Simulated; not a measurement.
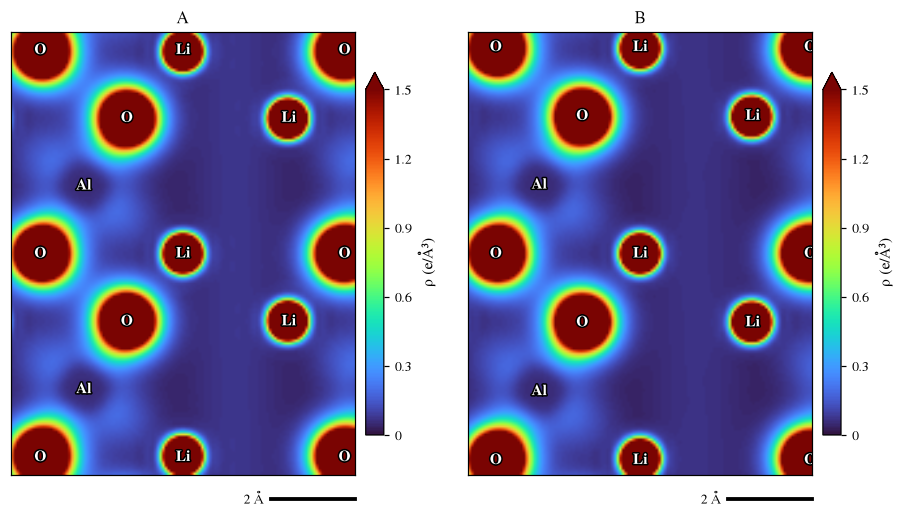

Li₂AlO₂. The valence charge density (pseudo) of two cells that differ in size and shape, on the (110) plane of each (indices in the axes of the calculation cell), at one length scale and on one colour scale: B has 10.4 Å³ an atom and A 9.8.

Method: DFT PBE, scalar-relativistic, plane waves, PAW.

The larger cell:

```cif
data_structure
_symmetry_space_group_name_H-M 'P 1'
_symmetry_Int_Tables_number 1
_cell_length_a 2.8336
_cell_length_b 2.8336
_cell_length_c 7.4710
_cell_angle_alpha 90.000
_cell_angle_beta 90.000
_cell_angle_gamma 120.000
_cell_volume 51.95
loop_
_atom_site_label
_atom_site_type_symbol
_atom_site_fract_x
_atom_site_fract_y
_atom_site_fract_z
_atom_site_occupancy
Li1 Li 0.66667 0.33333 0.32117 1
Li2 Li 0.33333 0.66667 0.67883 1
Al1 Al 0.00000 0.00000 0.00000 1
O1 O 0.33333 0.66667 0.13748 1
O2 O 0.66667 0.33333 0.86252 1
```

The smaller cell: a = 2.793 Å, b = 2.793 Å, c = 7.230 Å, α = 90.00°, β = 90.00°, γ = 120.00°.

### What changes from the larger cell to the smaller?

From the larger cell to the smaller, the shortest Li–O contact goes from 2.14 to 2.09 Å, and the density at its midpoint from 0.24 to 0.27 e/Å³; Al–O goes from 1.93 to 1.91 Å; the pressure goes from 0.0 to 5 GPa.

Wall times with 5 atoms in the input: PBE fixed-volume relaxation, 46 s; PBE single point, 2 min. They ran on one thread of Intel Xeon at 2.5 GHz (Skylake/Cascade Lake). Launch command: `dft run input.yaml --threads 1 --pin off --max-ram 2560MiB --backend cpu --events-out ev --progress --plain --runs-dir out`. This isn't a like-for-like benchmark. The hosts were shared, and the program was a development build.
